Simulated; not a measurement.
**C4H9Br (1-bromobutane): levels of theory compared**

We compute a comparison of 5 runs (B2PLYP/6-31G*, CAM-B3LYP/6-31G*, SVWN5/6-31G*, wB97M-V/6-31G*, MP2/6-31G*) of C4H9Br (1-bromobutane). 

Program for the calculation: unnamed code.

42 further runs of the same task are left out: 42 set aside as unsound or not needed. Runs told in other sessions of the task aren't counted.

## Step 1: The system as given

The species is C4H9Br (14 atoms), meant as a singlet with charge 0. As SMILES, `CCCCBr`. The C1–H8 distance was set to 1.638 Å, away from the relaxed value. At this shape a bond of the SMILES string is far longer than usual.

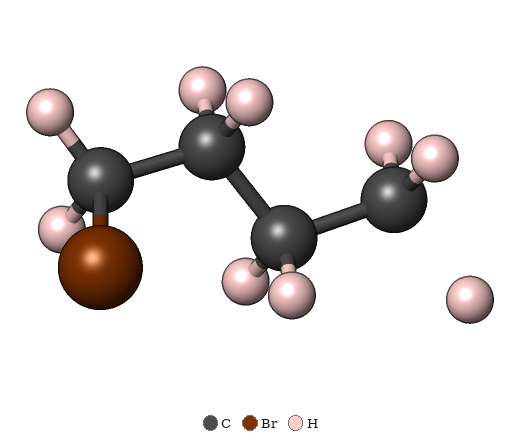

The structure, seen from a chosen angle (carbon dark grey, bromine brown, hydrogen pink).

## Step 2: The energy at B2PLYP/6-31G(d) (spherical functions) (run 1)

File job.yaml:

```yaml
crystal:
  periodic: [false, false, false]
  atoms:
    - symbol: C
      position_ang: [-1.077132, 0.478603, 1.152465]
    - symbol: C
      position_ang: [-0.211282, 0.081843, -0.029915]
    - symbol: C
      position_ang: [1.017838, -0.705587, 0.389105]
    - symbol: C
      position_ang: [1.898478, -1.151687, -0.751875]
    - symbol: Br
      position_ang: [2.743488, 0.347583, -1.676085]
    - symbol: H
      position_ang: [-1.427692, -0.399677, 1.702085]
    - symbol: H
      position_ang: [-0.520262, 1.105643, 1.854205]
    - symbol: H
      position_ang: [-2.395290, 1.322980, 0.670930]
    - symbol: H
      position_ang: [0.104618, 0.975513, -0.575995]
    - symbol: H
      position_ang: [-0.797932, -0.517617, -0.735845]
    - symbol: H
      position_ang: [1.611638, -0.124517, 1.102225]
    - symbol: H
      position_ang: [0.702758, -1.615007, 0.918875]
    - symbol: H
      position_ang: [1.338198, -1.683237, -1.520215]
    - symbol: H
      position_ang: [2.724378, -1.773617, -0.413405]
basis:
  gaussian: {orbitals: 6-31G_st_-spherical.json}
hamiltonian: {xc: {name: B2PLYP}}
correlation: {frozen_orbitals: {Br: 9, C: 1, H: 0}}
accuracy: high
output: {orbitals: {seedname: orbitals}}
```

The basis set 6-31G* is read from a file made from the Basis Set Exchange's data (not shown).

The run is started by

```console
$ dft run job.yaml --threads 1 --pin off --max-ram 3480MiB --events-out events.jsonl --progress --plain --runs-dir runs
```

Standard output:

```text
Warning: RAYON_NUM_THREADS=1 ignored (pool sized by the plan → 1); use --threads N
Functional definition: B2PLYP
  name "B2PLYP"
  parameter a = 0.53
  parameter c = 0.27
  exchange = (1 - a)*b88_x + a*exact_x
  correlation = (1 - c)*lyp_c + c*(mp2_os + mp2_ss)
2554 factors; integrals over basis functions are off by at most 1.0e-8 eV
mean field evaluation 1: about -74304.4127 eV, gradient 3.5e1 eV
mean field evaluation 2: about -74304.4639 eV, gradient 3.5e1 eV
mean field evaluation 4: about -74307.6848 eV, gradient 2.4e0 eV
mean field evaluation 8: about -74307.7035 eV, gradient 4.1e-2 eV
mean field evaluation 16: about -74307.7035 eV, gradient 1.1e-5 eV
mean field -74307.70351159 eV, -2730.7577364804 hartree, gradient 4.5e-8 eV, S^2 0.000000; 0 other end points of the search recorded, 0 dependent functions left out
13 core orbitals not correlated: weight in the atoms' cores, before any rotation towards them, 1.000 or more for the frozen orbitals, at most 0.000 for the correlated occupied ones
reference -74307.70353806 eV, -2730.7577374534 hartree; 21, 21 occupied and 72, 72 virtual orbitals, 2554 factors
second order -25.70654458 eV of doubles, -0.00000000 eV of singles
Total energy: -74314.64430510 eV, -2731.0128059374 hartree
```

Run time: 11 s. Hardware: 1 thread of Intel Xeon 6975P-C (Granite Rapids), shared host; peak memory 0.47 GiB.

## Step 3: The energy at CAM-B3LYP/6-31G(d) (spherical functions) (run 2)

File in.yaml:

```yaml
crystal:
  periodic: [false, false, false]
  atoms:
    - symbol: C
      position_ang: [-1.077132, 0.478603, 1.152465]
    - symbol: C
      position_ang: [-0.211282, 0.081843, -0.029915]
    - symbol: C
      position_ang: [1.017838, -0.705587, 0.389105]
    - symbol: C
      position_ang: [1.898478, -1.151687, -0.751875]
    - symbol: Br
      position_ang: [2.743488, 0.347583, -1.676085]
    - symbol: H
      position_ang: [-1.427692, -0.399677, 1.702085]
    - symbol: H
      position_ang: [-0.520262, 1.105643, 1.854205]
    - symbol: H
      position_ang: [-2.395290, 1.322980, 0.670930]
    - symbol: H
      position_ang: [0.104618, 0.975513, -0.575995]
    - symbol: H
      position_ang: [-0.797932, -0.517617, -0.735845]
    - symbol: H
      position_ang: [1.611638, -0.124517, 1.102225]
    - symbol: H
      position_ang: [0.702758, -1.615007, 0.918875]
    - symbol: H
      position_ang: [1.338198, -1.683237, -1.520215]
    - symbol: H
      position_ang: [2.724378, -1.773617, -0.413405]
basis:
  gaussian:
    orbitals: 6-31G_st_-spherical.json
accuracy: high
output: {orbitals: {seedname: orbitals}}
hamiltonian:
  xc: {name: CAM-B3LYP}
```

The basis set 6-31G* is read from a file made from the Basis Set Exchange's data (not shown).

The run is started by

```console
$ dft run in.yaml --threads 1 --pin off --max-ram 3480MiB --events-out events.jsonl --progress --plain --runs-dir runs
```

Standard output:

```text
Warning: RAYON_NUM_THREADS=1 ignored (pool sized by the plan → 1); use --threads N
Functional definition: CAM-B3LYP
  name "CAM-B3LYP"
  parameter alpha = 0.19
  parameter beta = 0.46
  parameter omega = 0.33/bohr
  parameter ac = 0.81
  exchange = (1 - alpha - beta)*b88_x + beta*b88_x_sr(omega) + alpha*exact_x + beta*exact_x_lr(omega)
  correlation = (1 - ac)*vwn5_c + ac*lyp_c
2554 factors; integrals over basis functions are off by at most 1.0e-8 eV
480 factors; integrals over basis functions are off by at most 2.1e-9 eV
mean field evaluation 1: about -74327.7943 eV, gradient 3.8e1 eV
mean field evaluation 2: about -74327.9558 eV, gradient 3.7e1 eV
mean field evaluation 4: about -74331.5776 eV, gradient 9.9e-1 eV
mean field evaluation 8: about -74331.8238 eV, gradient 1.3e-1 eV
mean field evaluation 16: about -74331.8238 eV, gradient 2.2e-5 eV
mean field -74331.82384180 eV, -2731.6441422662 hartree, gradient 2.8e-8 eV, S^2 0.000000; 0 other end points of the search recorded, 0 dependent functions left out
reference -74331.82386204 eV, -2731.6441430101 hartree; 34, 34 occupied and 72, 72 virtual orbitals, 2554 factors
Total energy: -74331.82386204 eV, -2731.6441430101 hartree
```

Run time: 9 s. Hardware: 1 thread of Intel Xeon 6975P-C (Granite Rapids), shared host; peak memory 0.54 GiB.

Runs 3 to 4 aren't shown in full; the table further down has their settings and results.

## Step 4: A single-point energy at MP2/6-31G(d) (spherical functions) (run 5)

File run.yaml:

```yaml
crystal:
  periodic: [false, false, false]
  atoms:
    - {symbol: C, position_ang: [-1.077132, 0.478603, 1.152465]}
    - {symbol: C, position_ang: [-0.211282, 0.081843, -0.029915]}
    - {symbol: C, position_ang: [1.017838, -0.705587, 0.389105]}
    - {symbol: C, position_ang: [1.898478, -1.151687, -0.751875]}
    - {symbol: Br, position_ang: [2.743488, 0.347583, -1.676085]}
    - {symbol: H, position_ang: [-1.427692, -0.399677, 1.702085]}
    - {symbol: H, position_ang: [-0.520262, 1.105643, 1.854205]}
    - {symbol: H, position_ang: [-2.395290, 1.322980, 0.670930]}
    - {symbol: H, position_ang: [0.104618, 0.975513, -0.575995]}
    - {symbol: H, position_ang: [-0.797932, -0.517617, -0.735845]}
    - {symbol: H, position_ang: [1.611638, -0.124517, 1.102225]}
    - {symbol: H, position_ang: [0.702758, -1.615007, 0.918875]}
    - {symbol: H, position_ang: [1.338198, -1.683237, -1.520215]}
    - {symbol: H, position_ang: [2.724378, -1.773617, -0.413405]}
basis:
  gaussian: {orbitals: 6-31G_st_-spherical.json}
correlation: {method: mp2, frozen_orbitals: {Br: 9, C: 1, H: 0}}
accuracy: high
```

The basis set 6-31G* is read from a file made from the Basis Set Exchange's data (not shown).

The run is started by

```console
$ dft run run.yaml --threads 1 --pin off --max-ram 3480MiB --events-out events.jsonl --progress --plain --runs-dir runs
```

Standard output:

```text
Warning: RAYON_NUM_THREADS=1 ignored (pool sized by the plan → 1); use --threads N
Functional definition: HF
  name "HF"
  exchange = exact_x
  correlation = 0
2554 factors; integrals over basis functions are off by at most 1.0e-8 eV
mean field evaluation 1: about -74250.3461 eV, gradient 2.5e1 eV
mean field evaluation 2: about -74250.4463 eV, gradient 2.5e1 eV
mean field evaluation 4: about -74252.6097 eV, gradient 3.4e0 eV
mean field evaluation 8: about -74252.6478 eV, gradient 1.4e-1 eV
mean field -74252.64792564 eV, -2728.7344810147 hartree, gradient 2.8e-8 eV, S^2 0.000000; 0 other end points of the search recorded, 0 dependent functions left out
13 core orbitals not correlated: weight in the atoms' cores, before any rotation towards them, 1.000 or more for the frozen orbitals, at most 0.000 for the correlated occupied ones
reference -74252.64792564 eV, -2728.7344810147 hartree; 21, 21 occupied and 72, 72 virtual orbitals, 2554 factors
second order -21.26601923 eV of doubles, -0.00000000 eV of singles
Total energy: -74273.91394487 eV, -2729.5159928070 hartree
```

It took 4.5 s on 1 thread of Intel Xeon 6975P-C (Granite Rapids), shared host; peak memory 0.4 GiB.

## Step 5: The series

```csv
run,level,frozen core orbitals,energy (Eh),HOMO energy (eV),LUMO energy (eV),HOMO–LUMO gap (eV),wall time
1,B2PLYP/6-31G* (spherical functions),13,-2731.012806,-8.82,1.77,10.59,11 s
2,CAM-B3LYP/6-31G* (spherical functions),–,-2731.644143,-9.06,1.49,10.55,9 s
3,SVWN5/6-31G* (spherical functions),–,-2726.562647,-6.50,-0.91,5.58,4.5 s
4,wB97M-V/6-31G* (spherical functions),–,-2731.376929,-9.96,2.45,12.41,52 s
5,MP2/6-31G* (spherical functions),13,-2729.515993,–,–,–,4.5 s
```

## Step 6: Summary of results

| quantity | value |
| --- | --- |
| run 5: total energy | -2729.51599 Eh |
| run 5: correlation energy (13 core orbitals frozen) | -781.5 mEh |

Over runs 1, 2, 3, 4 the HOMO–LUMO gap runs from 5.58 eV (SVWN5/6-31G*) to 12.41 eV (wB97M-V/6-31G*). Totals of different functionals can't be ranked against each other. In runs 2, 3, 4 a closed-shell determinant meets a far-stretched bond; if it breaks into open shells, such a determinant describes it badly, and no broken-symmetry solution was shown. All runs together took 80 s, the longest 52 s.
